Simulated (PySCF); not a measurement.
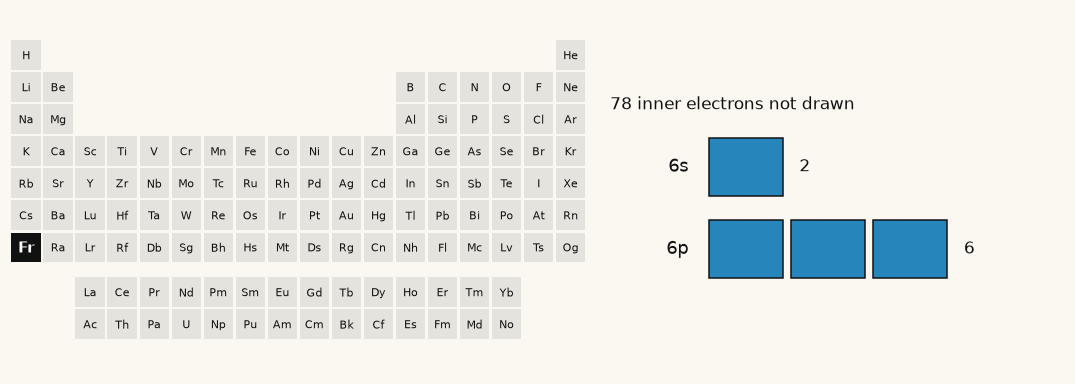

Left, the place of francium in the periodic table; right, the outer shells of the nominal configuration: a box for each of the 2l + 1 orbitals, shaded by the share of the shell that is filled, with the electron count at the right.

**Run report: Fr⁺, atomic calculation**

- system: Fr⁺, configuration 1s2 2s2 2p6 3s2 3p6 3d10 4s2 4p6 4d10 4f14 5s2 5p6 5d10 6s2 6p6, multiplicity 1.
- method: unrestricted PBE, jorge-DZP-DKH, spin-free X2C-1e, Gaussian nucleus (PySCF)

## Input
```python
from pyscf import gto, scf, dft, mp, cc
import basis_set_exchange as bse
mol = gto.M(atom="Fr 0 0 0", charge=1, spin=0, symmetry="D2h",
            basis=gto.basis.parse(bse.get_basis("jorge-DZP-DKH", elements=["Fr"], fmt="nwchem", header=False)),
            nucmod="G")
mf = dft.UKS(mol, xc="PBE").sfx2c1e()
mf.irrep_nelec = {'Ag': (12, 12), 'B1g': (3, 3), 'B2g': (3, 3), 'B3g': (3, 3), 'Au': (1, 1), 'B1u': (7, 7), 'B2u': (7, 7), 'B3u': (7, 7)}
mf.kernel()
```

The script is an equivalent of what the driver set up; the driver started from orbitals of its own, so the log can be shorter than this script's would be, and it computed the properties (radii, ⟨L²⟩, response) afterwards. It held the occupations shell by shell, which the script's counts by irreducible representation don't always enforce.

Hardware: 1 thread of Arm Neoverse V2, 23 GiB of memory available, shared host.

The run was one of a batch that the task file lists, launched with:
```bash
OMP_NUM_THREADS=1 python <driver script> TASK.json OUT
```

## Output (extracts)
```
damping factor = 0
level_shift factor = 0
DIIS = <class 'pyscf.scf.diis.CDIIS'>
diis_start_cycle = 1
diis_space = 10
diis_damp = 0
SCF conv_tol = 1e-09
SCF conv_tol_grad = None
number electrons alpha = 43  beta = 43
XC functionals = PBE
    J. P. Perdew, K. Burke, and M. Ernzerhof.,  Phys. Rev. Lett. 77, 3865 (1996)
    J. P. Perdew, K. Burke, and M. Ernzerhof.,  Phys. Rev. Lett. 78, 1396 (1997)
    J. P. Perdew, K. Burke, and M. Ernzerhof.,  Phys. Rev. Lett. 77, 3865 (1996)
    J. P. Perdew, K. Burke, and M. Ernzerhof.,  Phys. Rev. Lett. 78, 1396 (1997)
cycle= 1 E= -24243.8955484291  delta_E= -0.00784  |g|= 0.0422  |ddm|= 0.852
cycle= 2 E= -24243.8958490293  delta_E= -0.000301  |g|= 0.0174  |ddm|= 0.153
cycle= 3 E= -24243.8959805861  delta_E= -0.000132  |g|= 0.00231  |ddm|= 0.0624
cycle= 4 E= -24243.8959830246  delta_E= -2.44e-06  |g|= 1.18e-05  |ddm|= 0.00749
cycle= 5 E= -24243.8959830247  delta_E= -9.46e-11  |g|= 1.57e-07  |ddm|= 4.69e-05
converged SCF energy = -24243.8959830247  <S^2> = 2.1316282e-14  2S+1 = 1
```

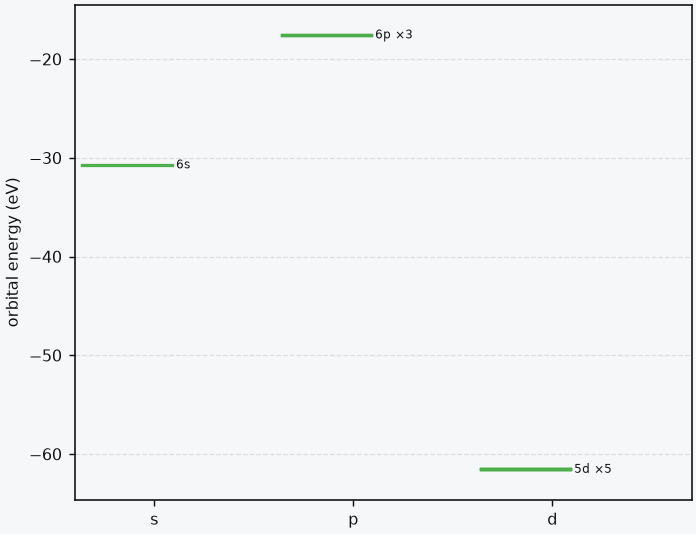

Orbital energies of the mean field, from the top down to −61.6 eV, by angular momentum; ×n counts the orbitals under one label. The highest filled orbital is 6p at −17.6 eV, the lowest empty one s at −5.14 eV.

## Summary

| quantity | value |
| --- | --- |
| outcome | converged |
| total energy | −24243.8960 hartree |
| SCF iterations | 5 |
| wall time | 2.4 s |
